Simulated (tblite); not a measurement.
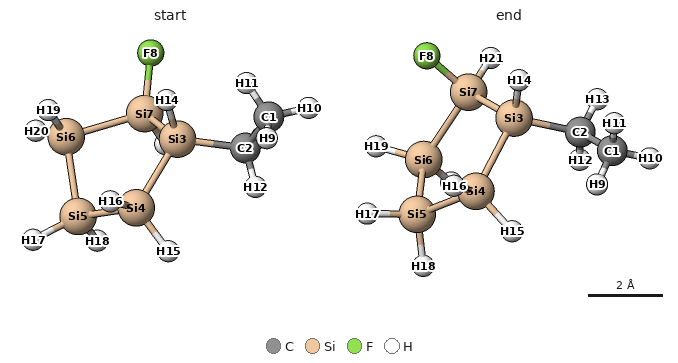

The structure of C₂H₁₃FSi₅ before (left) and after (right) a relaxation, at one scale.

A ball-and-stick model, seen at a tilt.

The calculation used tblite 0.8.0, GFN2-xTB geometry optimisation, gas phase. 

Q: Summarise the run.

A: H19 moves most after the best rigid fit: 2.80 Å. Largest moves by element: H 2.80 Å, F 2.07 Å, Si 1.16 Å, C 0.94 Å. Among the contacts that change: Si3–Si4 2.223 → 2.355 Å, Si3–Si7 2.232 → 2.339 Å, Si4–Si5 2.238 → 2.344 Å, Si6–Si7 2.235 → 2.334 Å. Bond angles that change, for instance: F8–Si7–H21 113.7° → 99.3°, Si3–Si7–H21 107.9° → 120.0°, Si6–Si7–H21 107.9° → 118.6°. Among other motions, torsion angles change about Si5–Si6 by about 75°, C2–Si3 by about 55°, Si4–Si5 by about 40°. After 240 geometry steps the energy has fallen by 1.251 eV. Cost: 3.6 s on 1 thread of Arm Neoverse V1, with other jobs on the host.
